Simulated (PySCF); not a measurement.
# C4H6 (1,2-butadiene) at 6 levels

We compute a comparison of 6 runs (B3LYP/6-31G*, B3LYP/cc-pVDZ, PBE0/cc-pVDZ, SVWN5/cc-pVDZ, revPBE/cc-pVDZ, wB97M-V/cc-pVDZ) of C4H6 (1,2-butadiene). 

Program for the calculation: PySCF 2.14.0.

2 further runs of the same task are left out: 2 set aside as unsound or not needed.

### Step 1. The molecule

C4H6: 10 atoms, total charge 0, spin state singlet. SMILES: `C=C=CC`. The C1–H6 distance was set to 1.628 Å, away from the relaxed value. At this shape a bond of the SMILES string is far longer than usual.

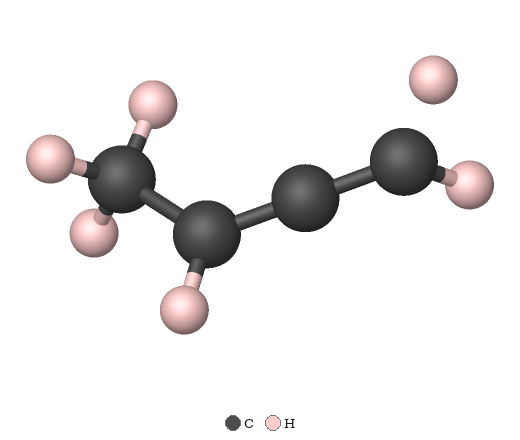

Viewed from a chosen angle; carbon dark grey, hydrogen pink.

### Step 2. The energy at B3LYP/6-31G(d) (spherical functions) (run 1)

The input, run.py:

```python
from pyscf import gto, dft

mol = gto.M(
    atom=[
    ('C', (-1.131253, 1.137532, -0.984614)),
    ('C', (-0.318113, 0.153312, -0.735904)),
    ('C', (0.492547, -0.832508, -0.482564)),
    ('C', (0.410997, -1.719338, 0.721406)),
    ('H', (-2.041643, 0.986432, -1.556414)),
    ('H', (-0.821990, 2.645600, -0.453790)),
    ('H', (1.290637, -1.030598, -1.196154)),
    ('H', (0.277637, -2.763878, 0.424906)),
    ('H', (-0.421073, -1.434858, 1.365366)),
    ('H', (1.334537, -1.665688, 1.305366)),
],
    verbose=3,
    max_memory=1860,
    basis='6-31g*',
)

mf = dft.RKS(mol, xc='b3lyp')
mf.conv_tol = 1e-10
mf.grids.level = 5
mf.kernel()
if not mf.converged:
    mf = mf.newton().run(mf.mo_coeff, mf.mo_occ)

energy = mf.e_tot
print(f'total energy: {energy:.8f} hartree')
```

Run with:

```sh
$ OMP_NUM_THREADS=1 python run.py
```

The program printed:

```text
converged SCF energy = -155.897578173444
total energy: -155.89757817 hartree
```

Wall time 16 s (1 thread of Arm Neoverse V1, shared host); peak memory 0.35 GiB.

### Step 3. The energy at B3LYP/cc-pVDZ (run 2)

The input, run.py:

```python
from pyscf import gto, dft

molecule = gto.Mole()
molecule.atom = '''
C     -1.131253     1.137532    -0.984614
C     -0.318113     0.153312    -0.735904
C      0.492547    -0.832508    -0.482564
C      0.410997    -1.719338     0.721406
H     -2.041643     0.986432    -1.556414
H     -0.821990     2.645600    -0.453790
H      1.290637    -1.030598    -1.196154
H      0.277637    -2.763878     0.424906
H     -0.421073    -1.434858     1.365366
H      1.334537    -1.665688     1.305366
'''
molecule.max_memory = 1860
molecule.spin = 0
molecule.verbose = 4
molecule.basis = 'cc-pvdz'
molecule.build()

mf = dft.RKS(molecule)
mf.xc = 'b3lyp'
mf.conv_tol = 1e-10
mf.grids.level = 5
mf.kernel()
if not mf.converged:
    mf = mf.newton().run(mf.mo_coeff, mf.mo_occ)

e_final = mf.e_tot
print('E(%s) = %.9f' % ('B3LYP', e_final))
```

Run with:

```sh
$ OMP_NUM_THREADS=1 python run.py
```

The program printed:

```text
PySCF version 2.14.0

[... 80 lines left out ...]
converged SCF energy = -155.908941557975
E(B3LYP) = -155.908941558
```

Run time: 21 s. Hardware: 1 thread of Arm Neoverse V1, shared host; peak memory 0.42 GiB.

Runs 3 to 4 aren't shown in full; the table further down has their settings and results.

### Step 4. The energy at revPBE/cc-pVDZ (run 5)

The input, run.py:

```python
from pyscf import gto, dft

mol = gto.M(
    atom='''
C     -1.131253     1.137532    -0.984614
C     -0.318113     0.153312    -0.735904
C      0.492547    -0.832508    -0.482564
C      0.410997    -1.719338     0.721406
H     -2.041643     0.986432    -1.556414
H     -0.821990     2.645600    -0.453790
H      1.290637    -1.030598    -1.196154
H      0.277637    -2.763878     0.424906
H     -0.421073    -1.434858     1.365366
H      1.334537    -1.665688     1.305366
''',
    spin=0,
    charge=0,
    basis='cc-pvdz',
    verbose=3,
    max_memory=1860,
)

myscf = dft.RKS(mol)
myscf.xc = 'revpbe'
myscf.conv_tol = 1e-10
myscf.grids.level = 5
myscf.kernel()
if not myscf.converged:
    myscf = myscf.newton().run(myscf.mo_coeff, myscf.mo_occ)

etot = myscf.e_tot
print('E = %.10f Eh' % etot)
```

Run with:

```sh
$ OMP_NUM_THREADS=1 python run.py
```

The program printed:

```text
converged SCF energy = -155.868464716364
E = -155.8684647164 Eh
```

Wall time 22 s (1 thread of Arm Neoverse V1, shared host); peak memory 0.42 GiB.

### Step 5. A single-point energy at wB97M-V/cc-pVDZ (run 6)

The input, calc.py:

```python
from pyscf import gto, dft

mol = gto.M(
    atom='''
C     -1.131253     1.137532    -0.984614
C     -0.318113     0.153312    -0.735904
C      0.492547    -0.832508    -0.482564
C      0.410997    -1.719338     0.721406
H     -2.041643     0.986432    -1.556414
H     -0.821990     2.645600    -0.453790
H      1.290637    -1.030598    -1.196154
H      0.277637    -2.763878     0.424906
H     -0.421073    -1.434858     1.365366
H      1.334537    -1.665688     1.305366
''',
    max_memory=1860,
    basis='cc-pvdz',
    charge=0,
    verbose=3,
)

mf = dft.RKS(mol, xc='wb97m-v')
mf.nlcgrids.level = 1
mf.grids.level = 5
mf.conv_tol = 1e-10
mf.kernel()
if not mf.converged:
    mf = mf.newton().run(mf.mo_coeff, mf.mo_occ)

e_final = mf.e_tot
print('E(%s) = %.9f' % ('WB97M-V', e_final))
```

Run with:

```sh
$ OMP_NUM_THREADS=1 python calc.py
```

The program printed:

```text
converged SCF energy = -155.812621833248
E(WB97M-V) = -155.812621833
```

It took 1.7 min on 1 thread of Arm Neoverse V1, shared host; peak memory 0.47 GiB.

### Step 6. All runs side by side

```tsv
run	level	nlc grid	energy (Eh)	dipole moment (D)	HOMO energy (eV)	LUMO energy (eV)	wall time
1	B3LYP/6-31G* (spherical functions)	–	-155.897578	1.07	-6.72	-0.85	16 s
2	B3LYP/cc-pVDZ	–	-155.908942	1.07	-6.85	-1.09	21 s
3	PBE0/cc-pVDZ	–	-155.707700	1.01	-7.06	-0.86	20 s
4	SVWN5/cc-pVDZ	–	-154.424543	1.00	-6.03	-1.85	15 s
5	revPBE/cc-pVDZ	–	-155.868465	1.13	-5.94	-1.73	22 s
6	wB97M-V/cc-pVDZ	1	-155.812622	0.94	-9.15	1.17	1.7 min
```

### Step 7. Outcome

```
            quantity          value
 run 6: total energy  -155.81262 Eh
run 6: dipole moment         0.94 D
  run 6: HOMO energy       -9.15 eV
  run 6: LUMO energy        1.17 eV
run 6: HOMO–LUMO gap       10.32 eV
```

In words: The dipole moment (its size) runs from 0.94 D (wB97M-V/cc-pVDZ) to 1.13 D (revPBE/cc-pVDZ). The HOMO–LUMO gap runs from 4.18 eV (SVWN5/cc-pVDZ) to 10.32 eV (wB97M-V/cc-pVDZ). Totals of different functionals can't be ranked against each other. All runs together took 3.2 min, the longest 1.7 min.
